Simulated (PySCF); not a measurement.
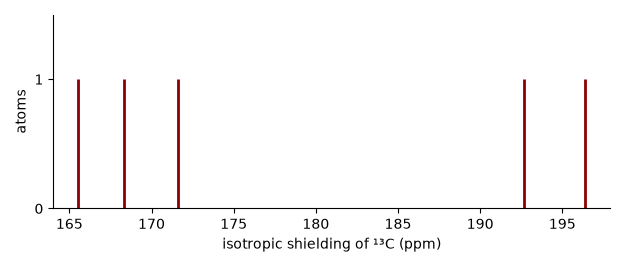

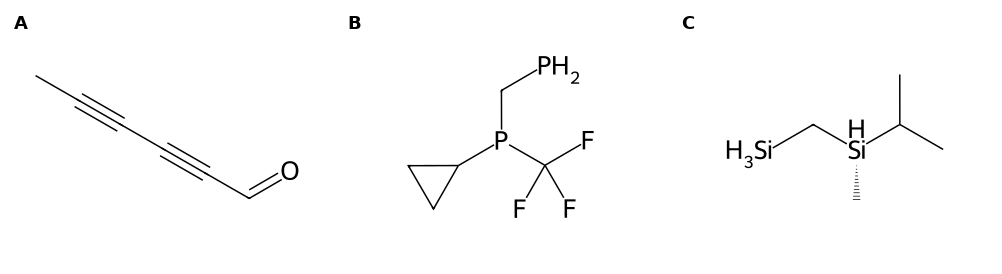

The sticks are computed shieldings of one of the molecules, for one fixed geometry (PBE0-D3(BJ)/def2-SVP) with near-equal lines merged to their mean. Low shielding means a high chemical shift. Method: GIAO PBE0/pcSseg-1 NMR shielding, non-relativistic, IEF-PCM dimethylsulfoxide (PySCF 2.14.0).

Match the spectrum to a structure.

C, `CC(C)[Si@H](C)C[SiH3]`. Its 5 C atoms give lines at 165.6, 168.3, 171.6, 192.7, 196.4 ppm.

Run times: 3 timed runs behind this (PBE0/pcSseg-1 NMR shielding; inputs of 11 to 23 atoms) took 6.9 to 37 s of wall time each, on one thread of Arm Neoverse V1 or Intel Xeon 6975P-C. The hosts were shared with other jobs.
